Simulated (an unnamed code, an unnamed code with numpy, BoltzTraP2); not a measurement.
## Al2SbP (invented, CuAu-ordered zincblende type): Seebeck coefficient, 300 K against p-type doping, fitted and tested on a withheld row

System: Al2SbP (invented, CuAu-ordered zincblende type), 1 P, 1 Sb and 2 Al in the cell, space group P-4m2. Cell as run: a = 4.071, b = 4.071, c = 5.777 Å, angles 90.0, 90.0, 90.0°, 4 atoms. From the study “Al2SbP (invented, CuAu-ordered zincblende type): band edges, effective masses and transport”.

Method: DFT LDA, scalar-relativistic, plane waves, PAW (unnamed code). Settings shared by all rows: cutoff 420 eV. A second conduction valley lies only 0.011 eV higher, about kT at 300 K or less and within the error of the functional, so it shares the electrons and the place of the minimum is not settled. The order of the valleys is fragile: by their volume potentials in LDA the Γ valley drops below the M valley at a volume change of about +0.6 %. Semilocal functionals usually give gaps that are too small, and light masses that are too light along with them. Spin–orbit coupling is left out, which can shift and split bands of the heavier elements. The structure was built on a prototype and is not known to exist; its stability against other structures was not tested.

Boltzmann transport in rigid bands with a constant relaxation time, without phonon drag. Mean of the diagonal.

Results; the value marked ? is withheld:

| p-type doping (cm⁻³) | Seebeck coefficient, 300 K (μV/K) |
| --- | --- |
| 1.000e17 | 715.0 |
| 1.000e18 | ? |
| 3.000e18 | 422.4 |
| 1.000e19 | 319.9 |
| 3.000e19 | 229.1 |
| 1.000e20 | 139.1 |
| 3.000e20 | 78.4 |
| 1.000e21 | 57.1 |

Q: Fit the rows given and predict the Seebeck coefficient, 300 K at p-type doping = 1.000e18 cm⁻³.

**Law.** For a non-degenerate semiconductor the Seebeck coefficient moves by (k/e) ln 10 = 198 μV/K for each decade of carriers, a straight line in log10 n. Only rows with |S| over 200 μV/K (a picked bound, near the onset of degeneracy) and past any maximum of |S| are used. In symbols, S = c0 + c1 log10 n, with Seebeck coefficient, 300 K in μV/K.

**Fit.** Least squares on 4 rows: the means are 18.4885 for log10 n and 421.6 for the value; the sums about the means are Sxx = 3.45453 and Sxy = -679.041. So c1 = Sxy/Sxx = -196.565 and c0 = 421.6 − c1 × 18.4885 = 4055.8.

| p-type doping (cm⁻³) | log10 n | computed | fit | computed − fit |
| --- | --- | --- | --- | --- |
| 1.000e17 | 17 | 715.0 | 714.20 | 0.80 |
| 3.000e18 | 18.477 | 422.4 | 423.87 | -1.47 |
| 1.000e19 | 19 | 319.9 | 321.07 | -1.17 |
| 3.000e19 | 19.477 | 229.1 | 227.30 | 1.80 |

The slope is -197 μV/K a decade, 99 % of the non-degenerate 198.

**Prediction.** At p-type doping = 1.000e18 cm⁻³, log10 n = 18, so the law predicts 517.63 μV/K. The computed value is 516.8 μV/K, 0.83 below the prediction (0.2 % of it). The row lies between fitted rows, so this is an interpolation. The miss is smaller than the rms residual of the fit, 1.36.

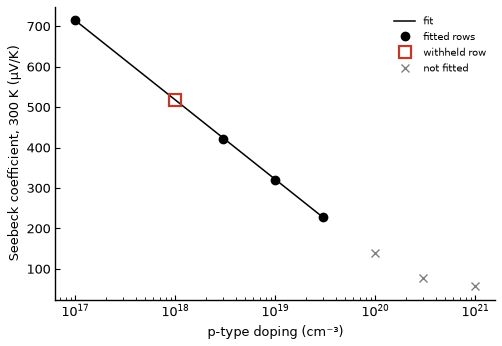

The rows, the fitted law and the withheld row.

Measured cost of this study's runs, whether or not they are used above (unnamed code, LDA, Al2SbP, 4 atoms, cutoff 420 eV), all on 2 threads of Intel Xeon Platinum 8375C at 2.90GHz (Ice Lake), shared host:

| run | k-mesh | dense mesh | runs | wall time |
| --- | --- | --- | --- | --- |
| SCF | 4×4×4 | – | 1 | 1.2 s |
| cell relaxation | 6×6×4 | – | 1 | 8.9 s |
| cell relaxation | 10×10×6 | – | 2 | 12 to 30 s each |
| SCF | 10×10×6 | – | 1 | 5.4 s |
| SCF, dense-mesh levels and bands, from a saved state | 10×10×6 | 14×14×10 | 1 | 18 s |
| SCF and states at listed k-points, from a saved state | 10×10×6 | – | 1 | 19 s |

[Hosts, paths, dates, database ids (printed as entryN), source tags and the programs' standing remarks are cut or masked in the printed files.]
